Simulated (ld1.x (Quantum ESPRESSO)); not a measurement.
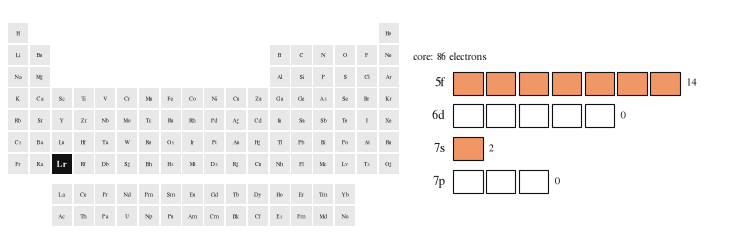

Left, the place of lawrencium in the periodic table; right, the valence shells of the reference configuration: a box for each of the 2l + 1 orbitals, shaded by the share of the shell that is filled, with the electron count at the right.

# Pseudopotential generation for Lr (part 1 of 2)

System: lawrencium (Lr, Z = 103), core [Rn], reference valence 5f14 6d0 7s2 7p0 (an ion of charge +1), valence charge 17.
Method: TM potential, PBE, scalar-relativistic, made with ld1.x (Quantum ESPRESSO) 7.5.

Input:
```
 &input
   title='Lr', zed=103., rel=1, dft='PBE', iswitch=3,
   config='[Rn] 5f14 6d0 7s2 7p0',
   nld=4, rlderiv=3.75, eminld=-3.0, emaxld=5.0, deld=0.02
 /
 &inputp
   pseudotype=2, tm=.true., lloc=0,
   nlcc=.true., rcore=0.80,
   file_pseudopw='Lr.UPF', file_wfcaegen='ae.wfc', file_wfcncgen='nc.wfc', file_beta='beta', file_chi='chi'
 /
4
7P  2  1   0.00   0.00  3.30  3.30  0.0
6D  3  2   0.00   0.00  3.45  3.45  0.0
5F  4  3  14.00   0.00  0.80  0.80  0.0
7S  1  0   2.00   0.00  2.12  2.12  0.0
 &test
   configts(1)='5f14 6d0 7s2 7p0'
 /
```

Input of the test run:
```
 &input
   title='Lr', zed=103., rel=1, dft='PBE', iswitch=2,
   config='[Rn] 5f14 6d0 7s2 7p0'
 /
 &test
   file_pseudo='Lr.UPF', nconf=8,
   configts(1)='5f14 6d0 7s2 7p0',
   configts(2)='5f14 6d0 7s2 7p1',
   configts(3)='5f14 6d0 7s1 7p0',
   configts(4)='5f14 6d0 7s0 7p0',
   configts(5)='5f14 6d0.5 7s1.5 7p1',
   configts(6)='5f14 6d0 7s1 7p2',
   configts(7)='5f13 6d1 7s2 7p1',
   configts(8)='5f14 6d0 7s0 7p3'
 /
```

Hardware: 1 CPU thread, shared host.

Command:
```bash
ld1.x < Lr.in > Lr.out
```

The program's output:
```
     Program LD1 v.7.5
     --------------------------- All-electron run ----------------------------

     Lr
     scalar relativistic calculation

     atomic number is103.00
     dft =PBE   lsd =0 sic =0 latt =0  beta=0.20 tr2=1.0E-14
     Exchange-correlation= PBE
                           (   1   4   3   4   0   0   0)
     mesh =1301 r(mesh) = 101.01520 a.u. xmin = -7.00 dx = 0.01250
     1 Ry =  13.60569312 eV, c = 137.03599908

     n l     nl                  e(Ry)          e(Ha)          e(eV)
     1 0     1S 1( 2.00)    -11345.1642     -5672.5821   -154358.8226
     2 0     2S 1( 2.00)     -2220.2415     -1110.1208    -30207.9251
     2 1     2P 1( 6.00)     -1751.8179      -875.9089    -23834.6964
     3 0     3S 1( 2.00)      -580.2908      -290.1454     -7895.2587
     3 1     3P 1( 6.00)      -453.6921      -226.8461     -6172.7960
     4 0     4S 1( 2.00)      -157.5767       -78.7883     -2143.9397
     4 1     4P 1( 6.00)      -116.5195       -58.2597     -1585.3279
     3 2     3D 1(10.00)      -364.1595      -182.0797     -4954.6421
     5 0     5S 1( 2.00)       -37.3134       -18.6567      -507.6752
     5 1     5P 1( 6.00)       -24.0546       -12.0273      -327.2792
     4 2     4D 1(10.00)       -82.3911       -41.1955     -1120.9875
     6 0     6S 1( 2.00)        -5.8123        -2.9062       -79.0808
     5 2     5D 1(10.00)       -12.2005        -6.1003      -165.9967
     4 3     4F 1(14.00)       -48.5523       -24.2761      -660.5874
     6 1     6P 1( 6.00)        -2.7732        -1.3866       -37.7319
     5 3     5F 1(14.00)        -1.4491        -0.7246       -19.7163
     6 2     6D 1( 0.00)        -0.5895        -0.2947        -8.0205
     7 0     7S 1( 2.00)        -0.8431        -0.4216       -11.4716
     7 1     7P 1( 0.00)        -0.4369        -0.2185        -5.9444

     final scf error:  6.3E-15 reached in  28 iterations

     Etot =  -75098.131223 Ry,  -37549.065611 Ha,-1021762.127527 eV

     Ekin =   94103.064344 Ry,   47051.532172 Ha, 1280337.415398 eV
     Encl = -195419.277682 Ry,  -97709.638841 Ha,-2658814.722455 eV
     Eh   =   27383.217842 Ry,   13691.608921 Ha,  372567.658672 eV
     Exc  =   -1165.135727 Ry,    -582.567863 Ha,  -15852.479143 eV

     normalization and overlap integrals

     s(1S/1S) =  1.000000  <r> =   0.0114  <r2> =    0.0002  r(max) =   0.0064
     s(2S/2S) =  1.000000  <r> =   0.0478  <r2> =    0.0027  r(max) =   0.0399
     s(2P/2P) =  1.000000  <r> =   0.0463  <r2> =    0.0026  r(max) =   0.0356
     s(3S/3S) =  1.000000  <r> =   0.1238  <r2> =    0.0176  r(max) =   0.1139
     s(3P/3P) =  1.000000  <r> =   0.1312  <r2> =    0.0200  r(max) =   0.1213
     s(4S/4S) =  1.000000  <r> =   0.2653  <r2> =    0.0794  r(max) =   0.2535
     s(4P/4P) =  1.000000  <r> =   0.2917  <r2> =    0.0966  r(max) =   0.2767
     s(3D/3D) =  1.000000  <r> =   0.1202  <r2> =    0.0169  r(max) =   0.0993
     s(5S/5S) =  1.000000  <r> =   0.5343  <r2> =    0.3191  r(max) =   0.5106
     s(5P/5P) =  1.000000  <r> =   0.6104  <r2> =    0.4182  r(max) =   0.5786
     s(4D/4D) =  1.000000  <r> =   0.3012  <r2> =    0.1042  r(max) =   0.2802
     s(6S/6S) =  1.000000  <r> =   1.1696  <r2> =    1.5293  r(max) =   1.0674
     s(5D/5D) =  1.000000  <r> =   0.7020  <r2> =    0.5596  r(max) =   0.6394
     s(4F/4F) =  1.000000  <r> =   0.2897  <r2> =    0.0972  r(max) =   0.2382
     s(6P/6P) =  1.000000  <r> =   1.5022  <r2> =    2.5463  r(max) =   1.3202
     s(5F/5F) =  1.000000  <r> =   0.9894  <r2> =    1.1935  r(max) =   0.7617
     s(6D/6D) =  1.000000  <r> =   2.6614  <r2> =    8.4020  r(max) =   1.9943
     s(7S/7S) =  1.000000  <r> =   3.1741  <r2> =   11.3143  r(max) =   2.7601
     s(7P/7P) =  1.000000  <r> =   4.4954  <r2> =   22.7258  r(max) =   3.9168

     ------------------------ End of All-electron run ------------------------

     --------------------- Generating NC pseudopotential ---------------------

      Generating local pot.: lloc=0, matching radius rcloc =   2.1200

      Computing core charge for nlcc:

       r > 0.80 : true rho core
       r < 0.80 : rho core = a sin(br)/r    a=  52.82  b=   3.16

      Integrated core pseudo-charge :  25.59

      Wfc   7P  rcut= 3.288  Using Troullier-Martins method

      Wfc   6D  rcut= 3.457  Using Troullier-Martins method

      Wfc   5F  rcut= 0.791  Using Troullier-Martins method

     ------------------- End of pseudopotential generation -------------------

     --------------------------- All-electron run ----------------------------

     Lr
     scalar relativistic calculation

     atomic number is103.00
     dft =PBE   lsd =0 sic =0 latt =0  beta=0.20 tr2=1.0E-14
     Exchange-correlation= PBE
                           (   1   4   3   4   0   0   0)
     mesh =1301 r(mesh) = 101.01520 a.u. xmin = -7.00 dx = 0.01250
     1 Ry =  13.60569312 eV, c = 137.03599908

     n l     nl                  e(Ry)          e(Ha)          e(eV)
     1 0     1S 1( 2.00)    -11345.1642     -5672.5821   -154358.8226
     2 0     2S 1( 2.00)     -2220.2415     -1110.1208    -30207.9251
     2 1     2P 1( 6.00)     -1751.8179      -875.9089    -23834.6964
     3 0     3S 1( 2.00)      -580.2908      -290.1454     -7895.2587
     3 1     3P 1( 6.00)      -453.6921      -226.8461     -6172.7960
     4 0     4S 1( 2.00)      -157.5767       -78.7883     -2143.9397
     4 1     4P 1( 6.00)      -116.5195       -58.2597     -1585.3279
     3 2     3D 1(10.00)      -364.1595      -182.0797     -4954.6421
     5 0     5S 1( 2.00)       -37.3134       -18.6567      -507.6752
     5 1     5P 1( 6.00)       -24.0546       -12.0273      -327.2792
     4 2     4D 1(10.00)       -82.3911       -41.1955     -1120.9875
     6 0     6S 1( 2.00)        -5.8123        -2.9062       -79.0808
     5 2     5D 1(10.00)       -12.2005        -6.1003      -165.9967
     4 3     4F 1(14.00)       -48.5523       -24.2761      -660.5874
     6 1     6P 1( 6.00)        -2.7732        -1.3866       -37.7319
     5 3     5F 1(14.00)        -1.4491        -0.7246       -19.7163
     6 2     6D 1( 0.00)        -0.5895        -0.2947        -8.0205
     7 0     7S 1( 2.00)        -0.8431        -0.4216       -11.4716
     7 1     7P 1( 0.00)        -0.4369        -0.2185        -5.9444

     final scf error:  6.3E-15 reached in  28 iterations

     Etot =  -75098.131223 Ry,  -37549.065611 Ha,-1021762.127527 eV

     Ekin =   94103.064344 Ry,   47051.532172 Ha, 1280337.415398 eV
     Encl = -195419.277682 Ry,  -97709.638841 Ha,-2658814.722455 eV
     Eh   =   27383.217842 Ry,   13691.608921 Ha,  372567.658672 eV
     Exc  =   -1165.135727 Ry,    -582.567863 Ha,  -15852.479143 eV

     normalization and overlap integrals

     s(1S/1S) =  1.000000  <r> =   0.0114  <r2> =    0.0002  r(max) =   0.0064
     s(2S/2S) =  1.000000  <r> =   0.0478  <r2> =    0.0027  r(max) =   0.0399
     s(2P/2P) =  1.000000  <r> =   0.0463  <r2> =    0.0026  r(max) =   0.0356
     s(3S/3S) =  1.000000  <r> =   0.1238  <r2> =    0.0176  r(max) =   0.1139
     s(3P/3P) =  1.000000  <r> =   0.1312  <r2> =    0.0200  r(max) =   0.1213
     s(4S/4S) =  1.000000  <r> =   0.2653  <r2> =    0.0794  r(max) =   0.2535
     s(4P/4P) =  1.000000  <r> =   0.2917  <r2> =    0.0966  r(max) =   0.2767
     s(3D/3D) =  1.000000  <r> =   0.1202  <r2> =    0.0169  r(max) =   0.0993
     s(5S/5S) =  1.000000  <r> =   0.5343  <r2> =    0.3191  r(max) =   0.5106
     s(5P/5P) =  1.000000  <r> =   0.6104  <r2> =    0.4182  r(max) =   0.5786
     s(4D/4D) =  1.000000  <r> =   0.3012  <r2> =    0.1042  r(max) =   0.2802
     s(6S/6S) =  1.000000  <r> =   1.1696  <r2> =    1.5293  r(max) =   1.0674
     s(5D/5D) =  1.000000  <r> =   0.7020  <r2> =    0.5596  r(max) =   0.6394
     s(4F/4F) =  1.000000  <r> =   0.2897  <r2> =    0.0972  r(max) =   0.2382
     s(6P/6P) =  1.000000  <r> =   1.5022  <r2> =    2.5463  r(max) =   1.3202
     s(5F/5F) =  1.000000  <r> =   0.9894  <r2> =    1.1935  r(max) =   0.7617
     s(6D/6D) =  1.000000  <r> =   2.6614  <r2> =    8.4020  r(max) =   1.9943
     s(7S/7S) =  1.000000  <r> =   3.1741  <r2> =   11.3143  r(max) =   2.7601
     s(7P/7P) =  1.000000  <r> =   4.4954  <r2> =   22.7258  r(max) =   3.9168

     ------------------------ End of All-electron run ------------------------

     Computing logarithmic derivative in   3.74919
     Computing logarithmic derivative in   3.74919
     Computing the partial wave expansion
       no projector for channel:   0
     R is outside the sphere for l=    1 j= 0.00
     R is outside the sphere for l=    2 j= 0.00
     R is outside the sphere for l=    3 j= 0.00

     ---------------------- Testing the pseudopotential ----------------------

     Lr
     scalar relativistic calculation

     atomic number is103.00   valence charge is 17.00
     dft =PBE   lsd =0 sic =0 latt =0  beta=0.20 tr2=1.0E-14
     mesh =1301 r(mesh) = 101.01520 xmin = -7.00 dx = 0.01250

     n l     nl             e AE (Ry)        e PS (Ry)    De AE-PS (Ry)
     4 3     5F   1(14.00)       -1.44912       -1.44822       -0.00090
     3 2     6D   1( 0.00)       -0.58950       -0.58950        0.00000
     1 0     7S   1( 2.00)       -0.84315       -0.84314       -0.00000
     2 1     7P   1( 0.00)       -0.43690       -0.43690       -0.00000

     eps = 4.6E-15  iter = 12

     Etot =  -75098.131223 Ry,  -37549.065611 Ha,-1021762.127527 eV
     Etotps =  -278.775972 Ry,    -139.387986 Ha,   -3792.940325 eV

     Ekin =     321.555342 Ry,     160.777671 Ha,    4374.983307 eV
     Encl =    -375.528129 Ry,    -187.764065 Ha,   -5109.320486 eV
     Ehrt =     200.700865 Ry,     100.350433 Ha,    2730.674385 eV
     Ecxc =    -100.069033 Ry,     -50.034516 Ha,   -1361.508549 eV
     (Ecc =     -59.130581 Ry,     -29.565291 Ha,    -804.512542 eV)
     Epseu=    -325.435018 Ry,    -162.717509 Ha,   -4427.768982 eV

     ---------------------- End of pseudopotential test ----------------------
```

Output of the test run (extracts):
```
     ---------------------- Testing the pseudopotential ----------------------

     Lr
     scalar relativistic calculation

     atomic number is103.00   valence charge is 17.00
     dft =PBE   lsd =0 sic =0 latt =0  beta=0.20 tr2=1.0E-14
     mesh =1301 r(mesh) = 101.01520 xmin = -7.00 dx = 0.01250

     n l     nl             e AE (Ry)        e PS (Ry)    De AE-PS (Ry)
     4 3     5F   1(14.00)       -1.44912       -1.44822       -0.00090
     3 2     6D   1( 0.00)       -0.58950       -0.58950        0.00000
     1 0     7S   1( 2.00)       -0.84315       -0.84314       -0.00000
     2 1     7P   1( 0.00)       -0.43690       -0.43690       -0.00000

     eps = 2.2E-15  iter = 12

     Etot =  -75098.131223 Ry,  -37549.065611 Ha,-1021762.127526 eV
     Etotps =  -278.775971 Ry,    -139.387985 Ha,   -3792.940310 eV

     Ekin =     321.555343 Ry,     160.777671 Ha,    4374.983316 eV
     Encl =    -375.528129 Ry,    -187.764065 Ha,   -5109.320482 eV
     Ehrt =     200.700865 Ry,     100.350433 Ha,    2730.674381 eV
     Ecxc =    -100.069033 Ry,     -50.034516 Ha,   -1361.508548 eV
     (Ecc =     -59.130581 Ry,     -29.565291 Ha,    -804.512542 eV)
     Epseu=    -325.435017 Ry,    -162.717509 Ha,   -4427.768977 eV

     ---------------------- End of pseudopotential test ----------------------

     ---------------------- Testing the pseudopotential ----------------------

     Lr
     scalar relativistic calculation

     atomic number is103.00   valence charge is 17.00
     dft =PBE   lsd =0 sic =0 latt =0  beta=0.20 tr2=1.0E-14
     mesh =1301 r(mesh) = 101.01520 xmin = -7.00 dx = 0.01250

     n l     nl             e AE (Ry)        e PS (Ry)    De AE-PS (Ry)
     4 3     5F   1(14.00)       -1.05286       -1.06206        0.00920  !
     3 2     6D   1( 0.00)       -0.21694       -0.21874        0.00180
     1 0     7S   1( 2.00)       -0.48318       -0.48405        0.00087
     2 1     7P   1( 1.00)       -0.13941       -0.13951        0.00010

     eps = 9.2E-15  iter = 20

     Etot =  -75098.415053 Ry,  -37549.207526 Ha,-1021765.989230 eV
     Etotps =  -279.060017 Ry,    -139.530009 Ha,   -3796.804958 eV
     dEtot_ae =      -0.283830 Ry
     dEtot_ps =      -0.284046 Ry,   Delta E=       0.000216 Ry

     Ekin =     321.776412 Ry,     160.888206 Ha,    4377.991119 eV
     Encl =    -382.129493 Ry,    -191.064746 Ha,   -5199.136613 eV
     Ehrt =     207.041884 Ry,     103.520942 Ha,    2816.948339 eV
     Ecxc =    -100.283894 Ry,     -50.141947 Ha,   -1364.431884 eV
     (Ecc =     -59.130581 Ry,     -29.565291 Ha,    -804.512542 eV)
     Epseu=    -325.464927 Ry,    -162.732463 Ha,   -4428.175919 eV

     ---------------------- End of pseudopotential test ----------------------

     ---------------------- Testing the pseudopotential ----------------------

     Lr
     scalar relativistic calculation

     atomic number is103.00   valence charge is 17.00
     dft =PBE   lsd =0 sic =0 latt =0  beta=0.20 tr2=1.0E-14
     mesh =1301 r(mesh) = 101.01520 xmin = -7.00 dx = 0.01250

     n l     nl             e AE (Ry)        e PS (Ry)    De AE-PS (Ry)
     4 3     5F   1(14.00)       -2.07431       -2.07944        0.00513  !
     3 2     6D   1( 0.00)       -1.13868       -1.14123        0.00255
     1 0     7S   1( 1.00)       -1.34337       -1.34597        0.00260
     2 1     7P   1( 0.00)       -0.85074       -0.85114        0.00040

     eps = 2.0E-15  iter =  9

     Etot =  -75097.042180 Ry,  -37548.521090 Ha,-1021747.310339 eV
     Etotps =  -277.685455 Ry,    -138.842728 Ha,   -3778.103091 eV
     dEtot_ae =       1.089043 Ry
     dEtot_ps =       1.090515 Ry,   Delta E=      -0.001472 Ry

     Ekin =     321.863851 Ry,     160.931926 Ha,    4379.180790 eV
     Encl =    -364.893464 Ry,    -182.446732 Ha,   -4964.628490 eV
     Ehrt =     191.019177 Ry,      95.509588 Ha,    2598.948303 eV
     Ecxc =     -99.638691 Ry,     -49.819345 Ha,   -1355.653452 eV
     (Ecc =     -59.130581 Ry,     -29.565291 Ha,    -804.512542 eV)
     Epseu=    -326.036329 Ry,    -163.018165 Ha,   -4435.950241 eV

     ---------------------- End of pseudopotential test ----------------------

     ---------------------- Testing the pseudopotential ----------------------

     Lr
     scalar relativistic calculation

     atomic number is103.00   valence charge is 17.00
     dft =PBE   lsd =0 sic =0 latt =0  beta=0.20 tr2=1.0E-14
     mesh =1301 r(mesh) = 101.01520 xmin = -7.00 dx = 0.01250

     n l     nl             e AE (Ry)        e PS (Ry)    De AE-PS (Ry)
     4 3     5F   1(14.00)       -2.75998       -2.79991        0.03992  !
     3 2     6D   1( 0.00)       -1.73973       -1.75569        0.01596  !
     1 0     7S   1( 0.00)       -1.87914       -1.89792        0.01879  !
     2 1     7P   1( 0.00)       -1.28564       -1.29760        0.01195  !

     eps = 1.7E-16  iter =  7

     Etot =  -75095.432234 Ry,  -37547.716117 Ha,-1021725.405915 eV
     Etotps =  -276.066411 Ry,    -138.033205 Ha,   -3756.074863 eV
     dEtot_ae =       2.698989 Ry
     dEtot_ps =       2.709560 Ry,   Delta E=      -0.010572 Ry

     Ekin =     322.557090 Ry,     161.278545 Ha,    4388.612775 eV
     Encl =    -352.958182 Ry,    -176.479091 Ha,   -4802.240703 eV
     Ehrt =     180.595463 Ry,      90.297731 Ha,    2457.126443 eV
     Ecxc =     -99.130314 Ry,     -49.565157 Ha,   -1348.736628 eV
     (Ecc =     -59.130581 Ry,     -29.565291 Ha,    -804.512542 eV)
     Epseu=    -327.130467 Ry,    -163.565234 Ha,   -4450.836751 eV

     ---------------------- End of pseudopotential test ----------------------

     ---------------------- Testing the pseudopotential ----------------------

     Lr
     scalar relativistic calculation

     atomic number is103.00   valence charge is 17.00
     dft =PBE   lsd =0 sic =0 latt =0  beta=0.20 tr2=1.0E-14
     mesh =1301 r(mesh) = 101.01520 xmin = -7.00 dx = 0.01250

     n l     nl             e AE (Ry)        e PS (Ry)    De AE-PS (Ry)
     4 3     5F   1(14.00)       -1.02061       -1.02569        0.00509  !
     3 2     6D   1( 0.50)       -0.20216       -0.20269        0.00052
     1 0     7S   1( 1.50)       -0.47285       -0.47327        0.00043
     2 1     7P   1( 1.00)       -0.13753       -0.13787        0.00034

     eps = 9.2E-15  iter = 15

     Etot =  -75098.281011 Ry,  -37549.140505 Ha,-1021764.165499 eV
     Etotps =  -278.925999 Ry,    -139.463000 Ha,   -3794.981551 eV
     dEtot_ae =      -0.149788 Ry
     dEtot_ps =      -0.150028 Ry,   Delta E=       0.000240 Ry

     Ekin =     322.206871 Ry,     161.103435 Ha,    4383.847807 eV
     Encl =    -382.327486 Ry,    -191.163743 Ha,   -5201.830453 eV
     Ehrt =     207.574976 Ry,     103.787488 Ha,    2824.201418 eV
     Ecxc =    -100.328295 Ry,     -50.164148 Ha,   -1365.035998 eV
     (Ecc =     -59.130581 Ry,     -29.565291 Ha,    -804.512542 eV)
     Epseu=    -326.052064 Ry,    -163.026032 Ha,   -4436.164325 eV

     ---------------------- End of pseudopotential test ----------------------

     ---------------------- Testing the pseudopotential ----------------------

     Lr
     scalar relativistic calculation

     atomic number is103.00   valence charge is 17.00
     dft =PBE   lsd =0 sic =0 latt =0  beta=0.20 tr2=1.0E-14
     mesh =1301 r(mesh) = 101.01520 xmin = -7.00 dx = 0.01250

     n l     nl             e AE (Ry)        e PS (Ry)    De AE-PS (Ry)
     4 3     5F   1(14.00)       -1.19054       -1.21482        0.02428  !
     3 2     6D   1( 0.00)       -0.31181       -0.31745        0.00564  !
     1 0     7S   1( 1.00)       -0.55905       -0.56197        0.00292
     2 1     7P   1( 2.00)       -0.18900       -0.18870       -0.00030

     eps = 8.1E-15  iter = 24

     Etot =  -75098.058049 Ry,  -37549.029024 Ha,-1021761.131944 eV
     Etotps =  -278.700906 Ry,    -139.350453 Ha,   -3791.919005 eV
     dEtot_ae =       0.073174 Ry
     dEtot_ps =       0.075065 Ry,   Delta E=      -0.001891 Ry

     Ekin =     322.257718 Ry,     161.128859 Ha,    4384.539624 eV
     Encl =    -379.620093 Ry,    -189.810047 Ha,   -5164.994490 eV
     Ehrt =     204.696778 Ry,     102.348389 Ha,    2785.041549 eV
     Ecxc =    -100.138927 Ry,     -50.069463 Ha,   -1362.459505 eV
     (Ecc =     -59.130581 Ry,     -29.565291 Ha,    -804.512542 eV)
     Epseu=    -325.896383 Ry,    -162.948192 Ha,   -4434.046183 eV

     ---------------------- End of pseudopotential test ----------------------

     ---------------------- Testing the pseudopotential ----------------------

     Lr
     scalar relativistic calculation

     atomic number is103.00   valence charge is 17.00
     dft =PBE   lsd =0 sic =0 latt =0  beta=0.20 tr2=1.0E-14
     mesh =1301 r(mesh) = 101.01520 xmin = -7.00 dx = 0.01250

     n l     nl             e AE (Ry)        e PS (Ry)    De AE-PS (Ry)
     4 3     5F   1(13.00)       -1.43880       -1.53429        0.09549  !
     3 2     6D   1( 1.00)       -0.30558       -0.30288       -0.00270
     1 0     7S   1( 2.00)       -0.53181       -0.53932        0.00750  !
     2 1     7P   1( 1.00)       -0.14946       -0.14192       -0.00754  !

     eps = 5.2E-15  iter = 21

     Etot =  -75097.425514 Ry,  -37548.712757 Ha,-1021752.525874 eV
     Etotps =  -278.014441 Ry,    -139.007220 Ha,   -3782.579165 eV
     dEtot_ae =       0.705708 Ry
     dEtot_ps =       0.761530 Ry,   Delta E=      -0.055822 Ry

     Ekin =     307.515505 Ry,     153.757752 Ha,    4183.961585 eV
     Encl =    -376.672011 Ry,    -188.336006 Ha,   -5124.883794 eV
     Ehrt =     200.383161 Ry,     100.191580 Ha,    2726.351794 eV
     Ecxc =     -99.153995 Ry,     -49.576997 Ha,   -1349.058823 eV
     (Ecc =     -59.130581 Ry,     -29.565291 Ha,    -804.512542 eV)
     Epseu=    -310.087100 Ry,    -155.043550 Ha,   -4218.949927 eV
```

(Continued in part 2.) Outcome of the run: generated.

Cost: the run behind this took 1.9 s of wall time on one thread (processor not recorded).
